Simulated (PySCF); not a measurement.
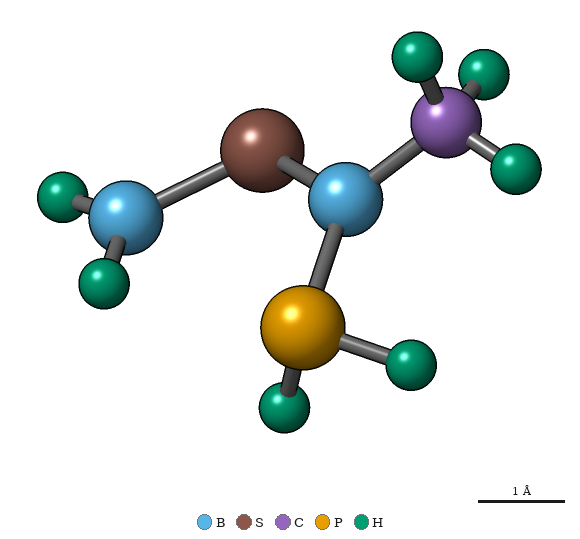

CH$_{7}$B$_{2}$PS, before the relaxation. A ball-and-stick model, seen at a tilt.

The start comes from GFN2-xTB. Its atoms were then displaced at random by about 0.01 Å.

Theory: PBE0-D3(BJ)/def2-SVP geometry optimisation, gas phase (PySCF 2.14.0, density-fitted response routines).

```xyz
12

B     2.5077   -0.1559    0.8008
S     1.2339   -1.0602   -0.0398
B    -0.3593   -0.1749    0.1618
C    -1.6151   -1.0153   -0.0726
P    -0.4777    1.6076    0.7901
H     3.5646   -0.5624    0.7799
H     2.2277    0.8596    1.3545
H    -2.4849   -0.4224   -0.4090
H    -1.4980   -1.8275   -0.7538
H    -1.9511   -1.4834    0.8833
H     0.4458    2.2160   -0.0146
H    -1.5540    1.9904    0.0397
```

Question: Predict the outcome.

Answer: Over 5 geometry steps the energy falls by 20.9 kJ/mol. The largest move after the best rigid fit is that of H11, 0.12 Å. Largest moves by element: H 0.12 Å, S 0.07 Å, C 0.05 Å, B 0.04 Å, P 0.03 Å. Some distances before and after: B1–H6 1.133 → 1.204 Å, P5–H11 1.368 → 1.420 Å, B3–C4 1.529 → 1.567 Å, C4–H9 1.067 → 1.101 Å. Bond angles that change, for instance: B3–C4–H10 110.3° → 106.9°, S2–B1–H7 119.1° → 122.0°, S2–B1–H6 118.6° → 116.1°. Cost: 30 s on 1 thread of Arm Neoverse V1, with other jobs on the host.

Final geometry:

```xyz
12

B     2.4924   -0.1202    0.7861
S     1.2153   -1.1034    0.0139
B    -0.3702   -0.1851    0.1687
C    -1.6632   -1.0331   -0.0874
P    -0.4824    1.6070    0.8148
H     3.6001   -0.5931    0.7823
H     2.2565    0.9419    1.3022
H    -2.5313   -0.4423   -0.4134
H    -1.4979   -1.8620   -0.7927
H    -1.9383   -1.5015    0.8772
H     0.5400    2.2331    0.0535
H    -1.5813    2.0304    0.0152
```

After the run, drawn alike:

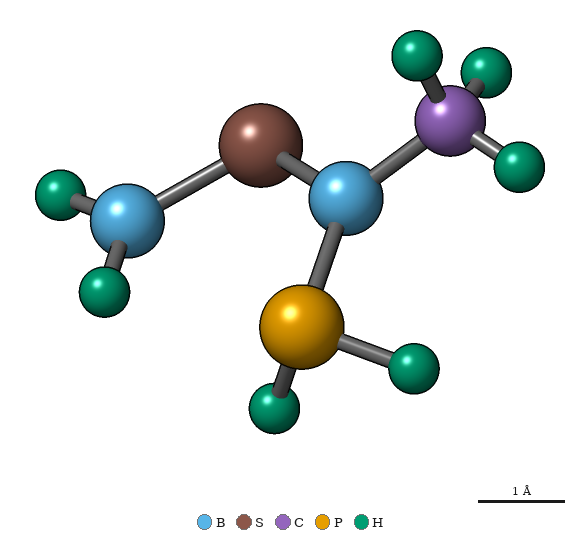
